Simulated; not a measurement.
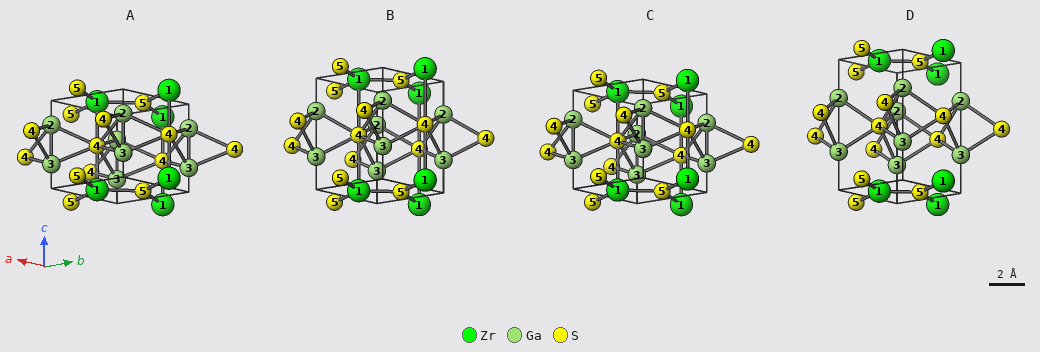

4 geometries from one relaxation of crystalline ZrGa2S2 (a generated structure, set up in P-6m2), in shuffled order. A ball-and-stick model of the cell of the calculation, seen from a free direction.

Method: DFT PBE, scalar-relativistic, plane waves, PAW. (plane-wave cutoff 420 eV; k-point mesh 12 × 12 × 6; occupations gaussian; smearing width 0.1 eV; no spin polarisation; cell and atoms relaxed; force threshold 0.01 eV/Å; at most 80 steps)

> Put them in the order of the run, from the start to the converged end.

D, B, C, A. They are steps 0, 3, 5, 14, at +212 meV per atom, +123 meV per atom, +39.2 meV per atom relative to the last. The energy falls by 212 meV per atom in 11 accepted moves (14 points after the start). The largest force component goes from 0.24 to 0.0041 eV/Å. Pressure: 0.48 GPa at the start and 0.01 GPa at the end. The line search rejected the trial step at point 8 of the run, counted from 0. At 2 points the geometry stayed and the basis and grid were re-selected for the new cell (energy shift of 1.6 meV per atom at most each time). The largest moves relative to the cell, 0.100 Å, are those of Ga2 and Ga3. Ga3 goes along −c. Zr and S stay in place. Cell: a = b 4.103 → 4.615 Å (+12.5 %), c 8.024 → 5.403 Å (−32.7 %). Volume −14.8 %. Among the contacts that change: Zr1–S4 4.012 → 2.701 Å, Ga2–Ga3 3.298 → 2.421 Å, Zr1–S5 2.369 → 2.664 Å, Ga2–S4 2.887 → 2.926 Å. New near contacts form: Ga2–Ga3 (3.30 → 2.42 Å), Zr1–S4 (4.01 → 2.70 Å). The space group stays P-6m2 (No. 187). The run took 7.3 min on 1 thread of Arm Neoverse V2 (shared host), peak memory 0.52 GiB.
